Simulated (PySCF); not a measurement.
# BH6NO2Si: NMR shifts at several levels of theory

Aim: compute the NMR shifts of BH6NO2Si (`N[SiH2]B(O)O`) at several levels, and see how far they spread and what each costs.

The runs use PySCF 2.14.0, with density-fitted response routines of our own; the level of theory stands in each step. All values are computed, except where a source is named. Atoms are numbered from 0 throughout.

## Step 1: The starting structure

11 atoms, charge 0, multiplicity 1; geometry from: GFN2-xTB. The atoms were then displaced at random by about 0.01 Å, so the start is not that level's minimum.

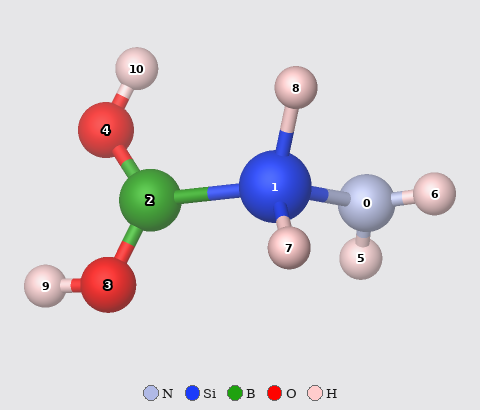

The starting geometry (nitrogen light blue, silicon blue, boron green, oxygen red, hydrogen pink), atoms numbered.

## Step 2: Optimising the geometry at PBE0-D3(BJ)/def2-SVP

Job settings and geometry (Å):

```
{"job": {"xc": "PBE0", "basis": "def2-SVP", "d3": "d3bj", "grid": 1, "shake": 0.01, "kind": "geom"}, "charge": 0, "multiplicity": 1}
N      1.734790     0.282260    -0.734440
Si     0.741990    -0.180730     0.619510
B     -1.162910    -0.127500     0.054350
O     -1.708320    -1.271850    -0.325800
O     -1.934990     0.983590     0.025510
H      1.526240    -0.122860    -1.631350
H      2.721590     0.377300    -0.610250
H      1.203670    -1.451040     1.210660
H      1.118270     0.852020     1.643480
H     -2.665440    -1.181180    -0.567310
H     -1.536770     1.814160     0.299970
```

Run with:

```
$ OMP_NUM_THREADS=1 python probes_run.py task.json out
```

This one command runs all jobs of the session in turn.

The program printed:

```text
step   0  E = -522.62407439  max force = 0.034581
step   1  E = -522.62857665  max force = 0.010533
step   2  E = -522.62923530  max force = 0.003910
step   3  E = -522.62935147  max force = 0.001201
step   4  E = -522.62938381  max force = 0.001443
step   5  E = -522.62940837  max force = 0.001352
step   6  E = -522.62942777  max force = 0.000777
step   7  E = -522.62944863  max force = 0.000770
step   8  E = -522.62945302  max force = 0.002764
step   9  E = -522.62950717  max force = 0.002555
step  10  E = -522.62959737  max force = 0.000780
step  11  E = -522.62964708  max force = 0.000612
step  12  E = -522.62968270  max force = 0.000470
step  13  E = -522.62996496  max force = 0.002668
step  14  E = -522.63019326  max force = 0.006328
step  15  E = -522.63072618  max force = 0.008976
step  16  E = -522.63168953  max force = 0.007038
step  17  E = -522.63366648  max force = 0.005696
step  18  E = -522.63416448  max force = 0.003794
step  19  E = -522.63435699  max force = 0.004719
step  20  E = -522.63508623  max force = 0.003707
step  21  E = -522.63528563  max force = 0.001384
step  22  E = -522.63524847  max force = 0.002349
step  23  E = -522.63539261  max force = 0.000628
step  24  E = -522.63549170  max force = 0.000734
step  25  E = -522.63555612  max force = 0.000552
step  26  E = -522.63557748  max force = 0.000493
step  27  E = -522.63558179  max force = 0.000222
optimisation converged
```

It took 1.7 min on 1 thread of Arm Neoverse V1, shared host; peak memory 0.42 GiB.

The steps of the relaxation: (the energy doesn't fall at every step)

| step | energy from step 0 (eV) | largest force component (eV/Å) |
| --- | --- | --- |
| 0 | 0.0000 | 1.7782 |
| 1 | -0.1225 | 0.5416 |
| 2 | -0.1404 | 0.2011 |
| 3 | -0.1436 | 0.0618 |
| 4 | -0.1445 | 0.0742 |
| 5 | -0.1451 | 0.0695 |
| 6 | -0.1457 | 0.0400 |
| 7 | -0.1462 | 0.0396 |
| 8 | -0.1464 | 0.1421 |
| 9 | -0.1478 | 0.1314 |
| 10 | -0.1503 | 0.0401 |
| 11 | -0.1516 | 0.0315 |
| 12 | -0.1526 | 0.0242 |
| 13 | -0.1603 | 0.1372 |
| 14 | -0.1665 | 0.3254 |
| 15 | -0.1810 | 0.4616 |
| 16 | -0.2072 | 0.3619 |
| 17 | -0.2610 | 0.2929 |
| 18 | -0.2746 | 0.1951 |
| 19 | -0.2798 | 0.2427 |
| 20 | -0.2996 | 0.1906 |
| 21 | -0.3051 | 0.0712 |
| 22 | -0.3041 | 0.1208 |
| 23 | -0.3080 | 0.0323 |
| 24 | -0.3107 | 0.0377 |
| 25 | -0.3124 | 0.0284 |
| 26 | -0.3130 | 0.0254 |
| 27 | -0.3131 | 0.0114 |

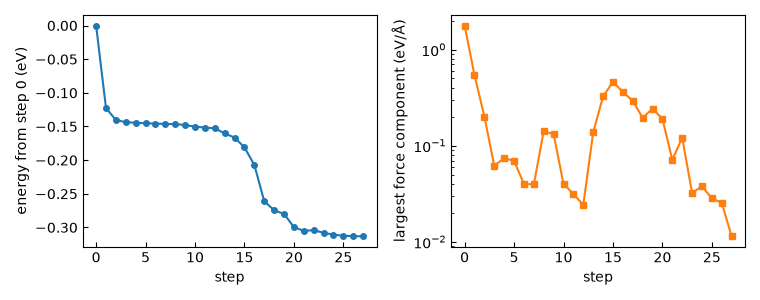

Energy and force, step by step.

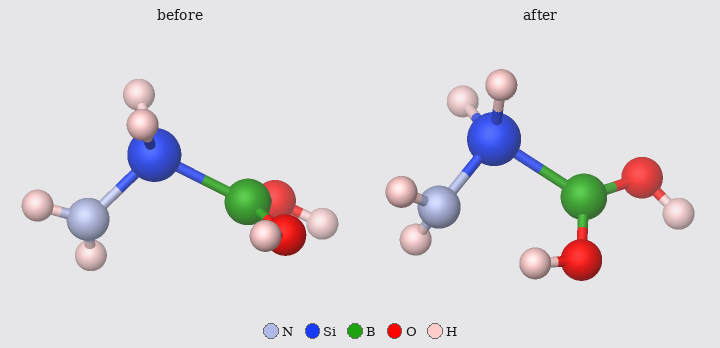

Before and after, at one scale.

Close pairs (by a distance rule), those that changed most:

```
  bond  before (Å)  after (Å)  change (Å)
Si1–B2       1.988      2.029      +0.042
N0–Si1       1.742      1.777      +0.036
 B2–O3       1.323      1.355      +0.032
Si1–H7       1.475      1.501      +0.026
 O3–H9       0.991      0.966      -0.025
 N0–H6       0.999      1.017      +0.018
O4–H10       0.961      0.977      +0.016
 N0–H5       1.006      1.018      +0.012
```

The next job starts from the end point, and lists it.

| at the end point | value |
| --- | --- |
| point group (found at 0.08 Å tolerance) | C1 |
| rotational constants (GHz, main isotopes) | 6.669, 2.586, 1.939 |
| dipole moment (D) | 1.85 |

## Step 3: NMR shieldings: PBE0/pcSseg-2

Job settings and geometry (Å):

```
{"job": {"kind": "nmr", "xc": "PBE0", "basis": "pcSseg-2", "pop": false}, "charge": 0, "multiplicity": 1}
N      1.480463     0.742073    -0.360573
Si     0.680316    -0.435047     0.703888
B     -1.193901    -0.318292    -0.065073
O     -2.227717    -1.161266     0.173139
O     -1.345025     0.765765    -0.869326
H      1.772526     0.385347    -1.268184
H      2.257014     1.265822     0.034681
H      1.345867    -1.779823     0.745557
H      0.780619     0.144716     2.081639
H     -3.027336    -0.871493    -0.285372
H     -0.487195     1.232768    -0.908112
```

Method: GIAO PBE0/pcSseg-2 NMR shielding, non-relativistic, gas phase.

The program printed:

```text
coarse grid: 9664 points
cycle   1  E = -522.8630502224  dE =  4.548e-01  |g| = 9.194e-01  |ddm| = 2.246e+00
cycle   2  E = -522.6810699364  dE =  1.820e-01  |g| = 1.355e+00  |ddm| = 1.141e+00
cycle   3  E = -523.0148872071  dE = -3.338e-01  |g| = 7.857e-02  |ddm| = 7.358e-01
cycle   4  E = -523.0157956940  dE = -9.085e-04  |g| = 4.501e-02  |ddm| = 7.255e-02
cycle   5  E = -523.0161485748  dE = -3.529e-04  |g| = 1.442e-02  |ddm| = 2.780e-02
cycle   6  E = -523.0161847287  dE = -3.615e-05  |g| = 2.827e-03  |ddm| = 8.315e-03
cycle   7  E = -523.0161863590  dE = -1.630e-06  |g| = 7.990e-04  |ddm| = 2.447e-03
final grid: 88776 points
cycle   8  E = -523.0156639486  dE = -9.043e-05  |g| = 7.575e-03  |ddm| = 3.288e-02
cycle   9  E = -523.0156509024  dE =  1.305e-05  |g| = 1.111e-02  |ddm| = 9.139e-03
cycle  10  E = -523.0156748532  dE = -2.395e-05  |g| = 5.159e-04  |ddm| = 5.719e-03
cycle  11  E = -523.0156749034  dE = -5.021e-08  |g| = 2.417e-04  |ddm| = 6.345e-04
cycle  12  E = -523.0156749179  dE = -1.455e-08  |g| = 3.701e-05  |ddm| = 2.262e-04
cycle  13  E = -523.0156749181  dE = -1.323e-10  |g| = 2.676e-05  |ddm| = 3.836e-05
converged SCF energy = -523.0156749181

GIAO shielding tensors (ppm)
atom      isotropic    diamagn.    paramagn.     s11        s22        s33       span
  0 N      256.582     317.742     -61.161    231.605    258.186    279.954     48.350
  1 Si     396.318     878.657    -482.339    335.714    377.257    475.984    140.270
  2 B       65.649     196.694    -131.046     50.612     53.341     92.993     42.380
  3 O      202.312     383.491    -181.179     78.449    245.633    282.855    204.406
  4 O      146.776     388.975    -242.198    -44.180    200.606    283.903    328.084
  5 H       31.653      32.126      -0.473     25.301     27.391     42.267     16.966
  6 H       30.837      30.703       0.134     23.538     26.395     42.578     19.040
  7 H       26.545      28.801      -2.257     23.012     25.082     31.540      8.528
  8 H       26.696      29.263      -2.567     23.912     25.187     30.988      7.076
  9 H       27.037      29.895      -2.857     21.818     22.912     36.382     14.564
 10 H       23.266      31.563      -8.297     14.731     22.252     32.815     18.083
```

Wall time 31 s (1 thread of Arm Neoverse V1, shared host); peak memory 1.2 GiB.

Shifts follow as δ = σ(reference) − σ, with reference shieldings (ppm) from runs at the same level and on the same kind of geometry: 1H TMS 31.25, 29Si TMS 341.3, 15N NH3 261.7, 17O H2O 328.2, 11B BF3·OEt2 99.1. The references are single molecules in the gas phase, so shifts against H2O, NH3, PH3, H3PO4 or CFCl3 are not on the usual liquid scales and can be off by tens of ppm. Atoms listed in one row are averaged.

```csv
atoms,environment,σ (ppm),δ (ppm)
"H9, H10",hydrogen on an oxygen bonded to B,25.15,6.09
"H7, H8","hydrogen on a silicon bonded to B, N",26.62,4.62
"H5, H6",hydrogen on a nitrogen bonded to Si,31.24,0.00
N0,"nitrogen bonded to Si, 2 H",256.6,5.1
Si1,"silicon bonded to B, N, 2 H",396.3,-55.0
B2,"boron bonded to 2 O, Si",65.6,33.4
"O3, O4","oxygen bonded to B, H",174.5,153.6
```

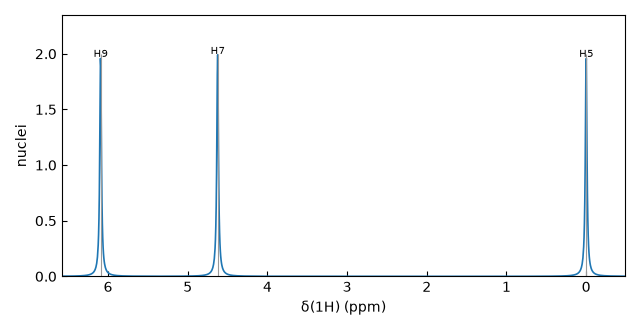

1H lines at the computed shifts, without couplings. Lines are broadened to a width of 0.02 ppm (Lorentzian).

## Step 4: Shielding tensors: mPW1PW91/pcSseg-2

The job, as its differences from that of step 3:

```diff
@@ -1,2 +1,2 @@
-{"job": {"kind": "nmr", "xc": "PBE0", "basis": "pcSseg-2", "pop": false}, "charge": 0, "multiplicity": 1}
+{"job": {"kind": "nmr", "xc": "mPW1PW91", "basis": "pcSseg-2", "pop": false}, "charge": 0, "multiplicity": 1}
 N      1.480463     0.742073    -0.360573
```

Method: GIAO mPW1PW91/pcSseg-2 NMR shielding, non-relativistic, gas phase.

The program printed:

```text
coarse grid: 9664 points
cycle   1  E = -523.1892975426  dE =  4.594e-01  |g| = 9.444e-01  |ddm| = 2.242e+00
cycle   2  E = -522.9981502995  dE =  1.911e-01  |g| = 1.389e+00  |ddm| = 1.169e+00
cycle   3  E = -523.3484299345  dE = -3.503e-01  |g| = 8.061e-02  |ddm| = 7.633e-01
cycle   4  E = -523.3493817029  dE = -9.518e-04  |g| = 4.691e-02  |ddm| = 7.614e-02
cycle   5  E = -523.3497651876  dE = -3.835e-04  |g| = 1.457e-02  |ddm| = 2.829e-02
cycle   6  E = -523.3498022280  dE = -3.704e-05  |g| = 2.861e-03  |ddm| = 8.500e-03
cycle   7  E = -523.3498038840  dE = -1.656e-06  |g| = 8.545e-04  |ddm| = 2.528e-03
final grid: 88776 points
cycle   8  E = -523.3491820049  dE = -8.676e-05  |g| = 5.476e-03  |ddm| = 3.354e-02
cycle   9  E = -523.3491759974  dE =  6.008e-06  |g| = 7.694e-03  |ddm| = 7.016e-03
cycle  10  E = -523.3491879658  dE = -1.197e-05  |g| = 5.182e-04  |ddm| = 4.223e-03
cycle  11  E = -523.3491880161  dE = -5.031e-08  |g| = 2.521e-04  |ddm| = 6.118e-04
cycle  12  E = -523.3491880308  dE = -1.464e-08  |g| = 4.492e-05  |ddm| = 2.133e-04
cycle  13  E = -523.3491880310  dE = -2.381e-10  |g| = 2.743e-05  |ddm| = 3.624e-05
converged SCF energy = -523.3491880310

GIAO shielding tensors (ppm)
atom      isotropic    diamagn.    paramagn.     s11        s22        s33       span
  0 N      255.741     317.752     -62.011    230.768    257.170    279.285     48.517
  1 Si     394.680     878.836    -484.155    334.550    376.145    473.346    138.796
  2 B       65.581     196.708    -131.127     50.589     53.394     92.761     42.171
  3 O      202.275     383.254    -180.980     78.690    245.392    282.741    204.051
  4 O      147.046     388.771    -241.725    -42.826    200.456    283.508    326.334
  5 H       31.694      32.158      -0.464     25.365     27.458     42.259     16.894
  6 H       30.888      30.742       0.146     23.621     26.470     42.573     18.951
  7 H       26.629      28.891      -2.262     23.113     25.168     31.606      8.492
  8 H       26.782      29.368      -2.586     24.006     25.276     31.064      7.059
  9 H       27.102      29.890      -2.788     21.859     23.008     36.440     14.581
 10 H       23.335      31.529      -8.194     14.816     22.301     32.888     18.072
```

It took 30 s on 1 thread of Arm Neoverse V1, shared host; peak memory 1.1 GiB.

Key values: δ N0 4.7, Si1 -54.7, B2 33.5, O3 152.4, H9 6.07, H7 4.59 ppm (means over like atoms).

## Step 5: Shielding tensors: WP04/pcSseg-2

The job, as its differences from that of step 4:

```diff
@@ -1,2 +1,2 @@
-{"job": {"kind": "nmr", "xc": "mPW1PW91", "basis": "pcSseg-2", "pop": false}, "charge": 0, "multiplicity": 1}
+{"job": {"kind": "nmr", "xc": "WP04", "basis": "pcSseg-2", "pop": false}, "charge": 0, "multiplicity": 1}
 N      1.480463     0.742073    -0.360573
```

With the program's defaults for keys left out, this is: GIAO WP04/pcSseg-2 NMR shielding, non-relativistic, gas phase.

The program printed:

```text
coarse grid: 9664 points
cycle   1  E = -531.2443171327  dE =  5.432e-01  |g| = 1.445e+00  |ddm| = 2.232e+00
cycle   2  E = -530.5133430410  dE =  7.310e-01  |g| = 2.366e+00  |ddm| = 1.893e+00
cycle   3  E = -531.5923305806  dE = -1.079e+00  |g| = 1.869e-01  |ddm| = 1.435e+00
cycle   4  E = -531.5969389279  dE = -4.608e-03  |g| = 1.256e-01  |ddm| = 1.755e-01
cycle   5  E = -531.5997079302  dE = -2.769e-03  |g| = 3.391e-02  |ddm| = 6.790e-02
cycle   6  E = -531.5999157516  dE = -2.078e-04  |g| = 5.893e-03  |ddm| = 2.115e-02
cycle   7  E = -531.5999228228  dE = -7.071e-06  |g| = 2.625e-03  |ddm| = 5.878e-03
final grid: 88776 points
cycle   8  E = -531.6012625798  dE = -1.525e-04  |g| = 8.982e-03  |ddm| = 4.262e-02
cycle   9  E = -531.6012349976  dE =  2.758e-05  |g| = 1.457e-02  |ddm| = 1.193e-02
cycle  10  E = -531.6012784676  dE = -4.347e-05  |g| = 9.525e-04  |ddm| = 7.666e-03
cycle  11  E = -531.6012785926  dE = -1.250e-07  |g| = 5.973e-04  |ddm| = 9.984e-04
cycle  12  E = -531.6012786570  dE = -6.437e-08  |g| = 1.870e-04  |ddm| = 3.551e-04
cycle  13  E = -531.6012786632  dE = -6.252e-09  |g| = 4.276e-05  |ddm| = 1.184e-04
cycle  14  E = -531.6012786636  dE = -3.276e-10  |g| = 1.079e-05  |ddm| = 2.827e-05
converged SCF energy = -531.6012786636

GIAO shielding tensors (ppm)
atom      isotropic    diamagn.    paramagn.     s11        s22        s33       span
  0 N      242.250     318.247     -75.996    217.535    243.690    265.526     47.990
  1 Si     379.363     880.635    -501.272    327.054    366.658    444.377    117.323
  2 B       59.079     196.770    -137.691     42.729     48.592     85.917     43.188
  3 O      202.670     385.050    -182.381     86.626    246.226    275.157    188.531
  4 O      152.422     390.341    -237.919    -20.373    203.452    274.188    294.562
  5 H       31.881      32.464      -0.584     25.858     28.064     41.719     15.861
  6 H       31.169      30.804       0.364     24.329     27.094     42.082     17.753
  7 H       27.517      29.540      -2.023     24.182     26.073     32.296      8.113
  8 H       27.753      30.082      -2.329     25.073     26.274     31.913      6.840
  9 H       27.473      30.077      -2.604     22.143     23.633     36.642     14.499
 10 H       23.805      31.555      -7.750     15.512     22.523     33.381     17.869
```

Wall time 33 s (1 thread of Arm Neoverse V1, shared host); peak memory 1 GiB.

Key values: δ N0 2.5, Si1 -51.4, B2 35.1, O3 136.5, H9 5.97, H7 3.98 ppm (means over like atoms).

## Step 6: NMR shieldings: B97-2/pcSseg-2

The job, as its differences from that of step 5:

```diff
@@ -1,2 +1,2 @@
-{"job": {"kind": "nmr", "xc": "WP04", "basis": "pcSseg-2", "pop": false}, "charge": 0, "multiplicity": 1}
+{"job": {"kind": "nmr", "xc": "B97-2", "basis": "pcSseg-2", "pop": false}, "charge": 0, "multiplicity": 1}
 N      1.480463     0.742073    -0.360573
```

With the program's defaults for keys left out, this is: GIAO B97-2/pcSseg-2 NMR shielding, non-relativistic, gas phase.

The program printed:

```text
coarse grid: 9664 points
cycle   1  E = -523.1559200894  dE =  4.549e-01  |g| = 9.655e-01  |ddm| = 2.249e+00
cycle   2  E = -522.9294419587  dE =  2.265e-01  |g| = 1.457e+00  |ddm| = 1.235e+00
cycle   3  E = -523.3235921170  dE = -3.942e-01  |g| = 8.516e-02  |ddm| = 8.245e-01
cycle   4  E = -523.3246546129  dE = -1.062e-03  |g| = 5.237e-02  |ddm| = 8.459e-02
cycle   5  E = -523.3251402000  dE = -4.856e-04  |g| = 1.560e-02  |ddm| = 3.117e-02
cycle   6  E = -523.3251838697  dE = -4.367e-05  |g| = 3.041e-03  |ddm| = 9.404e-03
cycle   7  E = -523.3251857373  dE = -1.868e-06  |g| = 1.011e-03  |ddm| = 2.852e-03
final grid: 88776 points
cycle   8  E = -523.3267723093  dE = -1.106e-04  |g| = 4.300e-03  |ddm| = 3.511e-02
cycle   9  E = -523.3267715977  dE =  7.116e-07  |g| = 4.146e-03  |ddm| = 4.959e-03
cycle  10  E = -523.3267748354  dE = -3.238e-06  |g| = 1.277e-03  |ddm| = 2.930e-03
cycle  11  E = -523.3267751178  dE = -2.824e-07  |g| = 3.205e-04  |ddm| = 7.584e-04
cycle  12  E = -523.3267751392  dE = -2.134e-08  |g| = 8.006e-05  |ddm| = 2.516e-04
cycle  13  E = -523.3267751399  dE = -7.052e-10  |g| = 4.918e-05  |ddm| = 6.203e-05
cycle  14  E = -523.3267751403  dE = -4.491e-10  |g| = 2.435e-06  |ddm| = 2.699e-05
converged SCF energy = -523.3267751403

GIAO shielding tensors (ppm)
atom      isotropic    diamagn.    paramagn.     s11        s22        s33       span
  0 N      255.173     317.747     -62.574    230.306    256.757    278.456     48.150
  1 Si     401.676     878.956    -477.280    343.140    383.812    478.075    134.936
  2 B       67.732     196.902    -129.170     53.911     56.122     93.164     39.253
  3 O      205.791     383.729    -177.938     86.281    248.655    282.437    196.156
  4 O      151.912     389.331    -237.419    -32.008    204.426    283.318    315.326
  5 H       31.776      32.263      -0.487     25.489     27.599     42.241     16.752
  6 H       30.970      30.778       0.192     23.756     26.594     42.561     18.805
  7 H       26.741      29.020      -2.280     23.240     25.291     31.692      8.452
  8 H       26.911      29.502      -2.591     24.147     25.417     31.170      7.022
  9 H       27.236      29.949      -2.714     21.991     23.125     36.590     14.599
 10 H       23.466      31.757      -8.291     14.925     22.387     33.084     18.159
```

It took 35 s on 1 thread of Arm Neoverse V1, shared host; peak memory 1 GiB.

This run: δ N0 4.4, Si1 -54.1, B2 32.4, O3 147.4, H9 6.01, H7 4.53 ppm (means over like atoms).

## Step 7: Shielding tensors: BHandHLYP/pcSseg-2

The job, as its differences from that of step 6:

```diff
@@ -1,2 +1,2 @@
-{"job": {"kind": "nmr", "xc": "B97-2", "basis": "pcSseg-2", "pop": false}, "charge": 0, "multiplicity": 1}
+{"job": {"kind": "nmr", "xc": "BHandHLYP", "basis": "pcSseg-2", "pop": false}, "charge": 0, "multiplicity": 1}
 N      1.480463     0.742073    -0.360573
```

Method: GIAO BHandHLYP/pcSseg-2 NMR shielding, non-relativistic, gas phase.

The program printed:

```text
coarse grid: 9664 points
cycle   1  E = -523.1433727647  dE =  4.635e-01  |g| = 8.501e-01  |ddm| = 2.215e+00
cycle   2  E = -523.1222504658  dE =  2.112e-02  |g| = 9.497e-01  |ddm| = 8.254e-01
cycle   3  E = -523.2773078369  dE = -1.551e-01  |g| = 5.017e-02  |ddm| = 4.388e-01
cycle   4  E = -523.2777505244  dE = -4.427e-04  |g| = 2.432e-02  |ddm| = 4.384e-02
cycle   5  E = -523.2778499312  dE = -9.941e-05  |g| = 9.717e-03  |ddm| = 1.763e-02
cycle   6  E = -523.2778670020  dE = -1.707e-05  |g| = 1.306e-03  |ddm| = 4.942e-03
cycle   7  E = -523.2778673578  dE = -3.558e-07  |g| = 5.746e-04  |ddm| = 1.328e-03
final grid: 88776 points
cycle   8  E = -523.2788518358  dE = -3.718e-05  |g| = 3.149e-03  |ddm| = 1.771e-02
cycle   9  E = -523.2788518815  dE = -4.577e-08  |g| = 3.155e-03  |ddm| = 3.121e-03
cycle  10  E = -523.2788536702  dE = -1.789e-06  |g| = 2.698e-04  |ddm| = 1.518e-03
cycle  11  E = -523.2788536871  dE = -1.697e-08  |g| = 1.221e-04  |ddm| = 2.596e-04
cycle  12  E = -523.2788536896  dE = -2.487e-09  |g| = 4.159e-05  |ddm| = 8.324e-05
cycle  13  E = -523.2788536900  dE = -3.420e-10  |g| = 1.128e-05  |ddm| = 2.867e-05
converged SCF energy = -523.2788536900

GIAO shielding tensors (ppm)
atom      isotropic    diamagn.    paramagn.     s11        s22        s33       span
  0 N      256.332     317.535     -61.202    231.569    257.882    279.545     47.976
  1 Si     399.862     876.922    -477.060    343.044    384.288    472.254    129.210
  2 B       68.362     195.634    -127.272     51.999     57.896     95.192     43.192
  3 O      211.198     383.756    -172.558     90.266    258.083    285.246    194.981
  4 O      159.018     389.163    -230.145    -22.960    213.620    286.393    309.353
  5 H       31.779      32.392      -0.613     25.420     27.518     42.399     16.979
  6 H       30.963      30.975      -0.013     23.714     26.463     42.711     18.997
  7 H       26.996      28.795      -1.799     23.520     25.494     31.975      8.455
  8 H       27.138      29.254      -2.117     24.329     25.576     31.508      7.179
  9 H       27.310      30.005      -2.695     21.598     23.199     37.134     15.536
 10 H       23.557      31.452      -7.895     14.700     22.047     33.923     19.224
```

Run time: 31 s. Hardware: 1 thread of Arm Neoverse V1, shared host; peak memory 1.1 GiB.

Key values: δ N0 3.4, Si1 -54.1, B2 35.2, O3 141.5, H9 6.02, H7 4.38 ppm (means over like atoms).

(Continued in part 2 of 2.)
